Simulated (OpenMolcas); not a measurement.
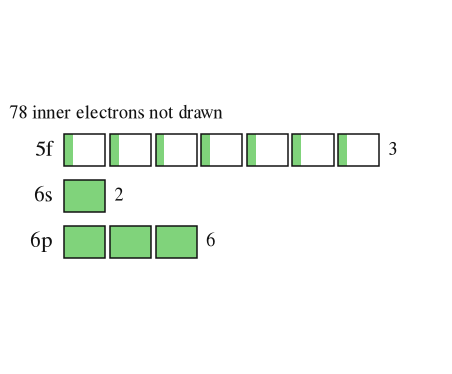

The outer shells of the leading configuration of the lowest level: a box for each of the 2l + 1 orbitals, shaded by the share of the shell that is filled, with the electron count at the right.

Run report: Pa²⁺, multiconfigurational calculation (part 1 of 2)

- system: Pa²⁺.
- method: state-averaged CASSCF, active space 3 electrons in the shell 5f, basis ANO-RCC-VTZP, DKH2 scalar Hamiltonian, spin-orbit coupling by RASSI with atomic mean-field integrals (OpenMolcas)

### Input
```
&GATEWAY
Coord
1

Pa 0.0 0.0 0.0
Basis=ANO-RCC-VTZP
Group=XYZ
NoMove
AngMom=0.0 0.0 0.0
AMFI
&SEWARD
&RASSCF
FileOrb=start.orb
Symmetry=2
Spin=4
nActEl=3 0 0
Inactive=21 22
Ras2=0 7
CIRoot=35 35 1
SDav=35
CIMx=300
Iter=120 100
PrWF=0.3
OrbListing=Nothing
MaxOrb=0
Atom
>>> COPY $Project.JobIph JOB001
&RASSCF
FileOrb=start.orb
Symmetry=2
Spin=2
nActEl=3 0 0
Inactive=21 22
Ras2=0 7
CIRoot=112 112 1
SDav=112
CIMx=300
Iter=120 100
PrWF=0.3
OrbListing=Nothing
MaxOrb=0
Atom
>>> COPY $Project.JobIph JOB002
&RASSI
NrOfJobIphs=2 35 112
1 2 3 4 5 6 7 8 9 10 11 12 13 14 15 16 17 18 19 20 21 22 23 24 25 26 27
28 29 30 31 32 33 34 35
1 2 3 4 5 6 7 8 9 10 11 12 13 14 15 16 17 18 19 20 21 22 23 24 25 26 27
28 29 30 31 32 33 34 35 36 37 38 39 40 41 42 43 44 45 46 47 48 49 50 51
52 53 54 55 56 57 58 59 60 61 62 63 64 65 66 67 68 69 70 71 72 73 74 75
76 77 78 79 80 81 82 83 84 85 86 87 88 89 90 91 92 93 94 95 96 97 98 99
100 101 102 103 104 105 106 107 108 109 110 111 112
IphNames
JOB001
JOB002
EJob
SpinOrbit
DIPRint=1.0
SOCoupling=1000.0
Subsets=2
MEES
Property=10
'ANGMOM' 1 'ANGMOM' 2 'ANGMOM' 3 'MLTPL  1' 1 'MLTPL  1' 2 'MLTPL  1' 3
'AMFI' 1 'AMFI' 2 'AMFI' 3 'MLTPL  2' 6
SOProperty=3
'ANGMOM' 1 'ANGMOM' 2 'ANGMOM' 3
```

The file start.orb holds starting orbitals from an earlier step. A driver script formed the levels outside the program, from RASSI's spin-orbit matrix and the active-space energies, averaged over the components of each term or state.

Command:
```bash
OMP_NUM_THREADS=1 MOLCAS_MEM=2816 MOLCAS_PROJECT=a pymolcas a.inp > a.log  # once for each step of the input, in one work folder
```

### The program's output (extracts)
```
--- SEWARD ---
Basis set label: PA.ANO-RCC...9S8P6D4F2G1H.

      Electronic valence basis set:
      ------------------
      Associated Effective Charge  91.000000 au
      Associated Actual Charge     91.000000 au
      Nuclear Model: Point charge

      Shell  nPrim  nBasis  Cartesian Spherical Contaminant
         s      27       9        X
         p      24       8        X
         d      18       6                 X
         f      14       4                 X
         g       6       2                 X
         h       3       1                 X
                  Relativistic Douglas-Kroll-Hess integrals:
                    - DKH order of Hamiltonian: 2
                    - DKH order of Properties : 0
                  Atomic mean-field integrals
--- RASSCF ---
Wave function specifications:
      -----------------------------

      Number of closed shell electrons          86
      Number of electrons in active shells       3
      Max number of holes in RAS1 space          0
      Max nr of electrons in RAS3 space          0
      Number of inactive orbitals               43
      Number of active orbitals                  7
      Number of secondary orbitals              70
      Spin quantum number                      1.5
      State symmetry                             2
Orbital specifications:
      -----------------------

      Symmetry species                           1   2
                                                ag  au
      Frozen orbitals                            0   0
      Inactive orbitals                         21  22
      Active orbitals                            0   7
      RAS1 orbitals                              0   0
      RAS2 orbitals                              0   7
      RAS3 orbitals                              0   0
      Secondary orbitals                        36  34
      Deleted orbitals                           0   0
      Number of basis functions                 57  63
      Number of CSFs                            35
      Number of root(s) required                35
      Iter CI   SX   CI       RASSCF       Energy    max ROT     max BLB   max BLB  Level Ln srch  Step   QN
          iter iter root      energy       change     param      element    value   shift minimum  type update
 Nr of preliminary CI iterations:   1
      Total energies have been shifted. Add               -27000.00 au
        1   1   10    0  -177.02220627    0.00E+00   1.46E-01*  20  33 2  1.36E-01*  0.00   0.00    SX    NO
        2   1    9    0  -177.01793621    4.27E-03*  1.61E-01*  16  30 1 -9.50E-02*  0.00   0.00    SX    NO
        3   1   10    0  -177.03095506   -1.30E-02*  1.58E-01*  20  33 2  9.56E-02*  0.00   0.00    SX    NO
        4   1    9    0  -177.01994880    1.10E-02*  1.58E-01*  22  35 2 -9.27E-02*  0.00   0.00    SX    NO
        5   1   10    0  -177.03197180   -1.20E-02*  8.45E-02   20  33 2  9.23E-02*  0.00   0.54    SX   YES
        6   1    9    0  -177.05413640   -2.22E-02* -1.80E-02   23  39 2  6.43E-03*  0.00   0.86    QN   YES
        7   1    9    0  -177.05516361   -1.03E-03*  5.26E-03   16  30 1 -3.92E-03*  0.00   1.23    QN   YES
        8   1    8    0  -177.05523947   -7.59E-05* -1.50E-04   15  24 1  8.71E-04*  0.00   0.92    QN   YES
        9   1    7    0  -177.05524106   -1.59E-06* -4.21E-05   21  22 1 -9.92E-05   0.00   1.06    QN   YES
       10   1    5    0  -177.05524109   -3.22E-08* -9.77E-06   21  22 1 -8.15E-06   0.00   1.06    QN   YES
       11   1    3    0  -177.05524109   -3.09E-10   2.79E-07   10  46 2  7.83E-07   0.00   0.98    QN   YES
      Convergence after 11 iterations
       12   1    3    0  -177.05524109   -3.64E-12   2.79E-07   13  49 2 -9.35E-08   0.00   0.98    QN   YES
      Natural orbitals and occupation numbers for root  1
      sym 2:   0.861679   0.705364   0.262918   0.640832   0.080878   0.310782   0.137547
      Natural orbitals and occupation numbers for root  2
      sym 2:   0.841411   0.714284   0.153029   0.046609   0.208928   0.779906   0.255832
      Natural orbitals and occupation numbers for root  3
      sym 2:   0.110551   0.773660   0.154513   0.693534   0.304481   0.220957   0.742305
::    RASSCF root number  1 Total energy: -27177.09411903
::    RASSCF root number  2 Total energy: -27177.09411903
::    RASSCF root number  3 Total energy: -27177.09411903
::    RASSCF root number  4 Total energy: -27177.09411903
::    RASSCF root number  5 Total energy: -27177.09411903
::    RASSCF root number  6 Total energy: -27177.09411903
::    RASSCF root number  7 Total energy: -27177.09411903
::    RASSCF root number  8 Total energy: -27177.09411903
::    RASSCF root number  9 Total energy: -27177.09411903
::    RASSCF root number 10 Total energy: -27177.09411903
::    RASSCF root number 11 Total energy: -27177.09411903
::    RASSCF root number 12 Total energy: -27177.09411903
::    RASSCF root number 13 Total energy: -27177.09411902
::    RASSCF root number 14 Total energy: -27177.05524109
::    RASSCF root number 15 Total energy: -27177.05524109
::    RASSCF root number 16 Total energy: -27177.05524109
::    RASSCF root number 17 Total energy: -27177.05524109
::    RASSCF root number 18 Total energy: -27177.05524109
::    RASSCF root number 19 Total energy: -27177.05524109
::    RASSCF root number 20 Total energy: -27177.05524109
::    RASSCF root number 21 Total energy: -27177.05524109
::    RASSCF root number 22 Total energy: -27177.03302513
::    RASSCF root number 23 Total energy: -27177.03302513
::    RASSCF root number 24 Total energy: -27177.03302513
::    RASSCF root number 25 Total energy: -27177.03302513
::    RASSCF root number 26 Total energy: -27177.03302513
::    RASSCF root number 27 Total energy: -27177.03302513
::    RASSCF root number 28 Total energy: -27177.03302513
::    RASSCF root number 29 Total energy: -27177.03302513
::    RASSCF root number 30 Total energy: -27177.03302513
--- RASSCF ---
Wave function specifications:
      -----------------------------

      Number of closed shell electrons          86
      Number of electrons in active shells       3
      Max number of holes in RAS1 space          0
      Max nr of electrons in RAS3 space          0
      Number of inactive orbitals               43
      Number of active orbitals                  7
      Number of secondary orbitals              70
      Spin quantum number                      0.5
      State symmetry                             2
Orbital specifications:
      -----------------------

      Symmetry species                           1   2
                                                ag  au
      Frozen orbitals                            0   0
      Inactive orbitals                         21  22
      Active orbitals                            0   7
      RAS1 orbitals                              0   0
      RAS2 orbitals                              0   7
      RAS3 orbitals                              0   0
      Secondary orbitals                        36  34
      Deleted orbitals                           0   0
      Number of basis functions                 57  63
      Number of CSFs                           112
      Number of root(s) required               112
      Iter CI   SX   CI       RASSCF       Energy    max ROT     max BLB   max BLB  Level Ln srch  Step   QN
          iter iter root      energy       change     param      element    value   shift minimum  type update
 Nr of preliminary CI iterations:   1
      Total energies have been shifted. Add               -27000.00 au
        1   1    6    0  -176.99547752    0.00E+00  -2.94E-02   24  40 2 -5.02E-03*  0.00   0.00    SX    NO
        2   1    9    0  -176.99567483   -1.97E-04*  2.31E-02   22  33 2 -1.28E-02*  0.00   0.00    SX    NO
        3   1    9    0  -176.99558538    8.95E-05*  2.67E-02   22  33 2  1.28E-02*  0.00   0.00    SX    NO
        4   1    9    0  -176.99534266    2.43E-04*  2.96E-02   22  33 2 -1.53E-02*  0.00   0.00    SX    NO
        5   1    9    0  -176.99516761    1.75E-04*  2.09E-02   22  33 2  1.73E-02*  0.00   0.47    SX   YES
        6   1    9    0  -176.99607841   -9.11E-04*  5.10E-03   22  33 2 -5.50E-03*  0.00   0.75    QN   YES
        7   1    8    0  -176.99620038   -1.22E-04*  5.41E-04   18  33 1 -3.41E-04*  0.00   1.09    QN   YES
        8   1    7    0  -176.99620119   -8.18E-07* -1.50E-05   22  30 2 -2.81E-05   0.00   0.99    QN   YES
        9   1    5    0  -176.99620120   -3.08E-09   4.55E-06   22  33 2  8.30E-06   0.00   1.06    QN   YES
      Convergence after  9 iterations
       10   1    5    0  -176.99620120   -1.31E-10   4.55E-06   13  47 2  1.02E-06   0.00   1.06    QN   YES
      Natural orbitals and occupation numbers for root  1
      sym 2:   0.405337   0.427231   0.410986   0.430386   0.460656   0.400284   0.465120
      Natural orbitals and occupation numbers for root  2
      sym 2:   0.401811   0.422999   0.395464   0.468434   0.452071   0.425553   0.433667
      Natural orbitals and occupation numbers for root  3
      sym 2:   0.412144   0.469973   0.399967   0.451515   0.440828   0.417395   0.408179
::    RASSCF root number  1 Total energy: -27177.05433394
::    RASSCF root number  2 Total energy: -27177.05433394
::    RASSCF root number  3 Total energy: -27177.05433394
::    RASSCF root number  4 Total energy: -27177.05433394
::    RASSCF root number  5 Total energy: -27177.05433394
::    RASSCF root number  6 Total energy: -27177.05433394
::    RASSCF root number  7 Total energy: -27177.05433394
::    RASSCF root number  8 Total energy: -27177.05433394
::    RASSCF root number  9 Total energy: -27177.05433394
::    RASSCF root number 10 Total energy: -27177.05433394
::    RASSCF root number 11 Total energy: -27177.05433394
::    RASSCF root number 12 Total energy: -27177.04192359
::    RASSCF root number 13 Total energy: -27177.04192359
::    RASSCF root number 14 Total energy: -27177.04192359
::    RASSCF root number 15 Total energy: -27177.04192359
::    RASSCF root number 16 Total energy: -27177.04192359
::    RASSCF root number 17 Total energy: -27177.04192359
::    RASSCF root number 18 Total energy: -27177.04192359
::    RASSCF root number 19 Total energy: -27177.04192359
::    RASSCF root number 20 Total energy: -27177.04192359
::    RASSCF root number 21 Total energy: -27177.03531220
::    RASSCF root number 22 Total energy: -27177.03531220
::    RASSCF root number 23 Total energy: -27177.03531220
::    RASSCF root number 24 Total energy: -27177.03531220
::    RASSCF root number 25 Total energy: -27177.03531220
::    RASSCF root number 26 Total energy: -27177.03531220
::    RASSCF root number 27 Total energy: -27177.03531220
::    RASSCF root number 28 Total energy: -27177.03531220
::    RASSCF root number 29 Total energy: -27177.03531220
::    RASSCF root number 30 Total energy: -27177.03531220
```

(Continued in part 2.) Outcome of the run: converged.

The OpenMolcas run behind this needed 50 s (wall time) on one thread (processor not recorded).
